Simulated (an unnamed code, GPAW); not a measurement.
# YN (001), 3 units in an electric field, part 3 of 3

How does YN (001), 3 units screen a perpendicular field?

GPAW 26.7.0 and the unnamed code; unnamed-code plane waves; layer without images along its normal, relaxation of atoms and in-plane cell (the session's first sound run).

So far. Step 5 (Field on): The dipole is now -0.0513 e Å, against 1.1e-5 in the run without a field.

### Step 7. In a field

Level of this step: GPAW, PAW setups; slab in vacuum (GPAW).

run.py reads:

```python
import json
import numpy as np
from ase import Atoms
from gpaw import GPAW, PW
from gpaw.external import ConstantElectricField

slab = Atoms(
    ['Y', 'N', 'Y', 'N', 'Y', 'N'],
    positions=[
        [1.70591, 1.70591, 7.00000],
        [-0.00000, -0.00000, 7.03372],
        [0.00000, -0.00000, 9.41340],
        [1.70591, 1.70591, 9.41340],
        [1.70591, 1.70591, 11.82680],
        [-0.00000, -0.00000, 11.79308]],
    cell=[[3.41183, -0.0, 0.0], [-0.0, 3.41183, 0.0], [0.0, 0.0, 18.8268]],
    pbc=[True, True, False])

slab.calc = GPAW(mode=PW(500), xc='PBE', kpts={'size': (8, 8, 1), 'gamma': True},
                 occupations={'name': 'fermi-dirac', 'width': 0.05}, nbands='160%',
                 convergence={'density': 1e-05}, maxiter=200,
                 poissonsolver={'dipolelayer': 'xy'},
                 external=ConstantElectricField(0.05, [0, 0, 1]),
                 symmetry={'tolerance': 1e-3}, txt='slab.txt')
result = {}
energy = slab.get_potential_energy()
fermi = slab.calc.get_fermi_level()
v = slab.calc.get_electrostatic_potential().mean((0, 1)) - fermi
n = slab.calc.get_pseudo_density().mean((0, 1))
L = slab.cell[2, 2]
z = np.arange(len(v)) * L / len(v)
low, high = slab.positions[:, 2].min(), slab.positions[:, 2].max()
below, above = np.interp([low - 4.8, high + 4.8], z, v)
slopes = [np.interp(x, z, np.gradient(v, z)) for x in (low - 4.8, high + 4.8)]
eps = np.array([[slab.calc.get_eigenvalues(k, s) for k in range(len(slab.calc.get_ibz_k_points()))]
                for s in range(slab.calc.get_number_of_spins())]) - fermi
top, bottom = eps[eps < 0].max(), eps[eps > 0].min()
dipole = slab.get_dipole_moment()[2]
print(f'energy {energy:.4f} eV, Fermi level {fermi:.4f} eV, dipole {dipole:.5f} e A')
print(f'potential 4.8 A off the faces, from the Fermi level: lower {below:.4f} eV, upper {above:.4f} eV')
print(f'slope of the potential there: lower {slopes[0]:.5f}, upper {slopes[1]:.5f} eV/A')
print(f'nearest levels on the mesh: {top:.4f} and {bottom:.4f} eV')
print('magnetic moment', round(slab.get_magnetic_moment(), 3))
result.update(energy=energy, fermi=fermi, dipole=dipole, below=below, above=above, slopes=slopes, edges=[top, bottom],
              z=z.tolist(), v=v.tolist(), n=n.tolist(), positions=slab.positions.tolist(),
              forces=slab.get_forces(apply_constraint=False).tolist(), moments=slab.get_magnetic_moments().tolist())
json.dump(result, open('result.json', 'w'))
```

Run with:

```sh
OMP_NUM_THREADS=1 OPENBLAS_NUM_THREADS=1 python run.py
```

Log:

```text
energy -46.5711 eV, Fermi level 1.8407 eV, dipole 0.02562 e A
potential 4.8 A off the faces, from the Fermi level: lower 3.0439 eV, upper 2.6458 eV
slope of the potential there: lower -0.00254, upper 0.00219 eV/A
nearest levels on the mesh: -0.1848 and 0.1486 eV
magnetic moment 0.0
```

Table of electrostatic potential energy of an electron (without an applied field's), less the Fermi level, planar mean by z:

```
z (Å)  electrostatic potential energy of an electron (without an applied field's), less the Fermi level, planar mean (eV)
    0                                                                                                                2.85
    1                                                                                                                3.04
    2                                                                                                                3.04
    3                                                                                                                3.04
    4                                                                                                                3.00
    5                                                                                                                2.70
    6                                                                                                              -0.273
    7                                                                                                               -24.1
    8                                                                                                              -0.896
    9                                                                                                               -12.1
   10                                                                                                               -6.95
   11                                                                                                               -2.68
   12                                                                                                               -20.4
   13                                                                                                               0.539
   14                                                                                                                2.43
   15                                                                                                                2.62
   16                                                                                                                2.64
   17                                                                                                                2.65
   18                                                                                                                2.65
```

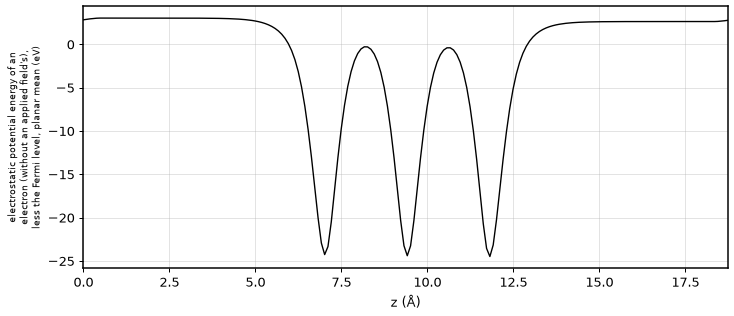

Electrostatic potential energy of an electron (without an applied field's), less the Fermi level, planar mean against z.

### Step 8. Field on

Changes to run.py since step 7:

```diff
@@ -22,3 +22,3 @@
                  poissonsolver={'dipolelayer': 'xy'},
-                 external=ConstantElectricField(0.05, [0, 0, 1]),
+                 external=ConstantElectricField(0.1, [0, 0, 1]),
                  symmetry={'tolerance': 1e-3}, txt='slab.txt')
```

Log:

```text
energy -46.5730 eV, Fermi level 1.8401 eV, dipole 0.05127 e A
potential 4.8 A off the faces, from the Fermi level: lower 3.2447 eV, upper 2.4480 eV
slope of the potential there: lower -0.00275, upper 0.00205 eV/A
nearest levels on the mesh: -0.1844 and 0.1482 eV
magnetic moment 0.0
```

Electrostatic potential energy of an electron (without an applied field's), less the Fermi level, planar mean against z:

```
z (Å)  electrostatic potential energy of an electron (without an applied field's), less the Fermi level, planar mean (eV)
    0                                                                                                                2.85
    1                                                                                                                3.25
    2                                                                                                                3.25
    3                                                                                                                3.24
    4                                                                                                                3.20
    5                                                                                                                2.89
    6                                                                                                              -0.113
    7                                                                                                               -24.0
    8                                                                                                              -0.832
    9                                                                                                               -12.1
   10                                                                                                               -6.98
   11                                                                                                               -2.75
   12                                                                                                               -20.6
   13                                                                                                               0.372
   14                                                                                                                2.24
   15                                                                                                                2.43
   16                                                                                                                2.45
   17                                                                                                                2.45
   18                                                                                                                2.45
```

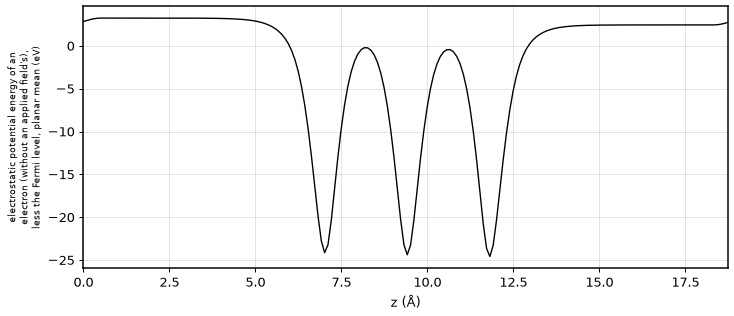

Electrostatic potential energy of an electron (without an applied field's), less the Fermi level, planar mean, plotted against z.

The dipole is now 0.0513 e Å, against 1.1e-5 in the run without a field.

### Step 9. In a field

Changes to run.py since step 8:

```diff
@@ -22,3 +22,3 @@
                  poissonsolver={'dipolelayer': 'xy'},
-                 external=ConstantElectricField(0.1, [0, 0, 1]),
+                 external=ConstantElectricField(0.2, [0, 0, 1]),
                  symmetry={'tolerance': 1e-3}, txt='slab.txt')
```

Log:

```text
energy -46.5807 eV, Fermi level 1.8376 eV, dipole 0.10263 e A
potential 4.8 A off the faces, from the Fermi level: lower 3.6495 eV, upper 2.0548 eV
slope of the potential there: lower -0.00328, upper 0.00182 eV/A
nearest levels on the mesh: -0.1828 and 0.1466 eV
magnetic moment 0.0
```

Electrostatic potential energy of an electron (without an applied field's), less the Fermi level, planar mean against z:

```
z (Å)  electrostatic potential energy of an electron (without an applied field's), less the Fermi level, planar mean (eV)
    0                                                                                                                2.85
    1                                                                                                                3.65
    2                                                                                                                3.65
    3                                                                                                                3.64
    4                                                                                                                3.60
    5                                                                                                                3.27
    6                                                                                                               0.206
    7                                                                                                               -23.7
    8                                                                                                              -0.705
    9                                                                                                               -12.0
   10                                                                                                               -7.03
   11                                                                                                               -2.90
   12                                                                                                               -20.8
   13                                                                                                              0.0386
   14                                                                                                                1.86
   15                                                                                                                2.04
   16                                                                                                                2.05
   17                                                                                                                2.06
   18                                                                                                                2.06
```

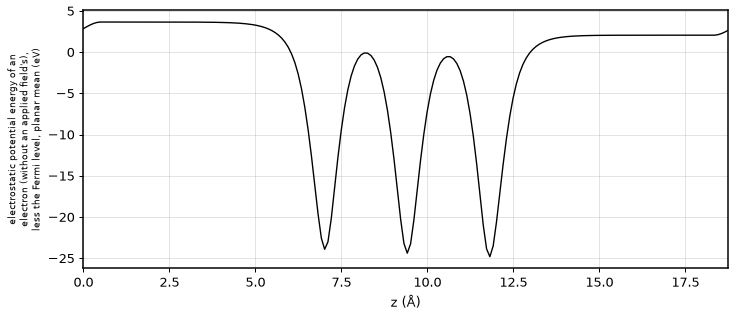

Electrostatic potential energy of an electron (without an applied field's), less the Fermi level, planar mean, plotted against z.

The dipole is now 0.103 e Å, against 1.1e-5 in the run without a field.

### Step 10. In a field

Changes to run.py since step 9:

```diff
@@ -22,3 +22,3 @@
                  poissonsolver={'dipolelayer': 'xy'},
-                 external=ConstantElectricField(0.2, [0, 0, 1]),
+                 external=ConstantElectricField(0.3, [0, 0, 1]),
                  symmetry={'tolerance': 1e-3}, txt='slab.txt')
```

Log:

```text
energy -46.5935 eV, Fermi level 1.8332 eV, dipole 0.15415 e A
potential 4.8 A off the faces, from the Fermi level: lower 4.0598 eV, upper 1.6648 eV
slope of the potential there: lower -0.00402, upper 0.00165 eV/A
nearest levels on the mesh: -0.1801 and 0.1438 eV
magnetic moment 0.0
```

The dipole is now 0.154 e Å, against 1.1e-5 in the run without a field.

### Step 11. The series

The members are put on one axis.

This step: induced dipole against applied field (GPAW 26.7.0).

Dipole along the normal against field:

```
field (V/Å)  dipole along the normal (e·Å)
     -0.200                         -0.103
     -0.100                        -0.0513
     -0.050                        -0.0256
      0.000                         1.1e-5
      0.050                         0.0256
      0.100                         0.0513
      0.200                          0.103
      0.300                          0.154
```

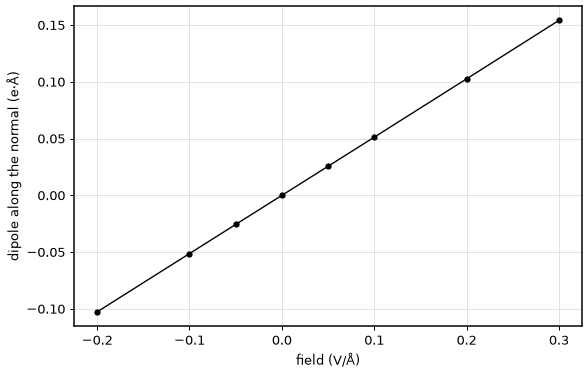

Dipole along the normal, plotted against field.

### Step 12. A changed run

One more run, with changed settings.

This step: GPAW, PAW setups; slab in vacuum (GPAW 26.7.0).

Changes to run.py since step 10:

```diff
@@ -4,3 +4,2 @@
 from gpaw import GPAW, PW
-from gpaw.external import ConstantElectricField
 
@@ -19,6 +18,5 @@
 slab.calc = GPAW(mode=PW(500), xc='PBE', kpts={'size': (8, 8, 1), 'gamma': True},
-                 occupations={'name': 'fermi-dirac', 'width': 0.05}, nbands='160%',
-                 convergence={'density': 1e-05}, maxiter=200,
+                 occupations={'name': 'fermi-dirac', 'width': 0.05}, nbands='80%',
+                 convergence={'density': 1e-05}, maxiter=75,
                  poissonsolver={'dipolelayer': 'xy'},
-                 external=ConstantElectricField(0.3, [0, 0, 1]),
                  symmetry={'tolerance': 1e-3}, txt='slab.txt')
```

Log:

```text
ValueError: Too few bands!  Electrons: 48.0, bands: 80%
```

The input was rejected at the start.

The program's message: “ValueError: Too few bands! Electrons: 48.0, bands: 80%”

The change that led to it: nbands = "80 % of the filled bands".

### Step 13. Summary of results

```yaml
work_function_both_faces: 2.84 eV
dipole_along_the_normal: 1.1e-5 e Å, near the numerical noise
induced_dipole_per_field: 0.513 e Å per V/Å
out_of_plane_polarisability_per_area_alpha_eps_0_a: 7.98 Å
```

**Reading.** The field induces 0.513 e Å per V/Å, a polarisable thickness α/(ε0 A) of 7.98 Å beside 4.83 Å between the outermost nuclei. A perfect conductor would give the distance between its two image planes; a dielectric of thickness t gives t(1 - 1/ε). The induced dipole is linear in the field over this range. The layer's cell and atoms come from the relaxation; spin-orbit coupling and temperature are left out.

[Logs are printed without paths, hosts, clocks, repeated set-up lines and the standing remarks that a program may print on its own settings, such as how far it seeks lower states.]

[Hosts, paths, dates, database ids (printed as entryN), source tags and the programs' standing remarks are cut or masked in the printed files.]
